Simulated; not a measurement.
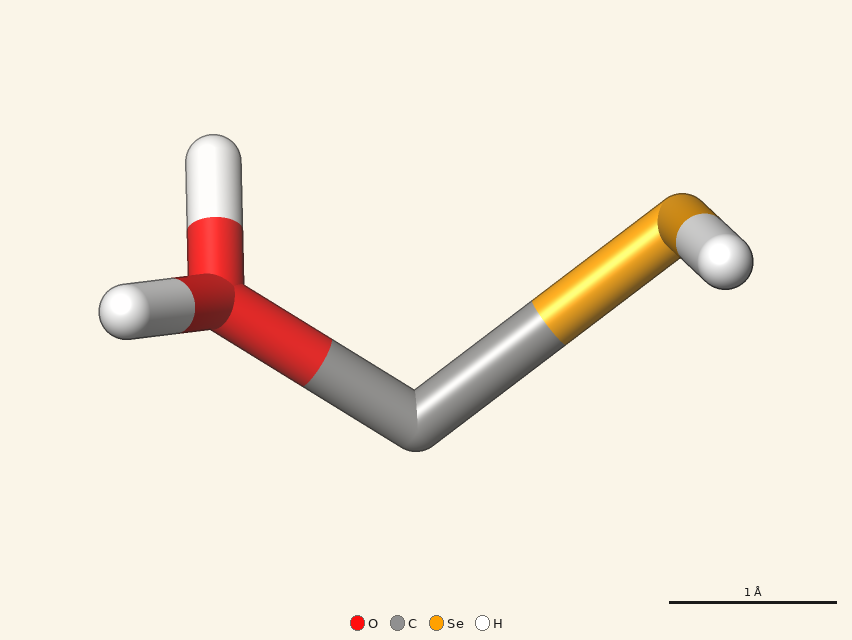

The picture shows the input geometry.

The calculation was set up as follows.

```yaml
crystal:
  periodic: [false, false, false]
  atoms:
    - {symbol: O, position_ang: [-0.797140, -0.665520, -0.927963]}
    - {symbol: C, position_ang: [0.191040, 0.344496, -0.667592]}
    - {symbol: Se, position_ang: [0.688445, 0.290474, 1.290375]}
    - {symbol: H, position_ang: [-1.530215, -0.594625, -0.299710]}
    - {symbol: H, position_ang: [-0.653017, -1.516116, -1.371376]}
    - {symbol: H, position_ang: [1.784377, -0.698879, 1.218367]}
basis:
  gaussian: {orbitals: def2-SVPD}
total_charge: -1
hamiltonian: {xc: pbe, dispersion: d4}
relax: {f_tol: 0.03, max_steps: 250}
```

It was started with:

```sh
dft run in.yaml --threads 2 --pin off --events-out ev --progress --plain --max-ram 4352MiB
```

What the program printed (its end):

```
997 factors; their error is unknown
mean field -68456.45481821 eV, -2515.7283131177 hartree, gradient 1.3e-5 eV, S^2 0.000000; 2 other end points of the search recorded, 0 dependent functions left out
the calculation of the forces begins
reference -68456.45486606 eV, -2515.7283148759 hartree; 26, 26 occupied and 82, 82 virtual orbitals, 997 factors
Total energy: -68456.55245308 eV, -2515.7319011328 hartree
Atom 0 at    -1.505154    -1.201270    -1.096793 Å, force    -0.003861     0.006692    -0.011456 eV/Å
Atom 1 at     0.541294     0.667897    -0.779476 Å, force     0.002620    -0.003022     0.011077 eV/Å
Atom 2 at     1.556163     0.583368     0.639948 Å, force     0.003556     0.009019    -0.010561 eV/Å
Atom 3 at    -1.362459    -1.704089    -0.277531 Å, force     0.001831    -0.006145     0.008719 eV/Å
Atom 4 at    -0.753860    -0.475616    -1.030971 Å, force    -0.002043    -0.002555    -0.002397 eV/Å
Atom 5 at     1.207506    -0.710458     1.786925 Å, force    -0.002102    -0.003989     0.004618 eV/Å
Dipole moment:     0.670974     0.213152     0.606678 e Å
```

The run behind this (6 atoms in its input) took 43 s of wall time on 2 threads of Arm Neoverse V1. The host was shared, so the time is rough. The program was a development build.
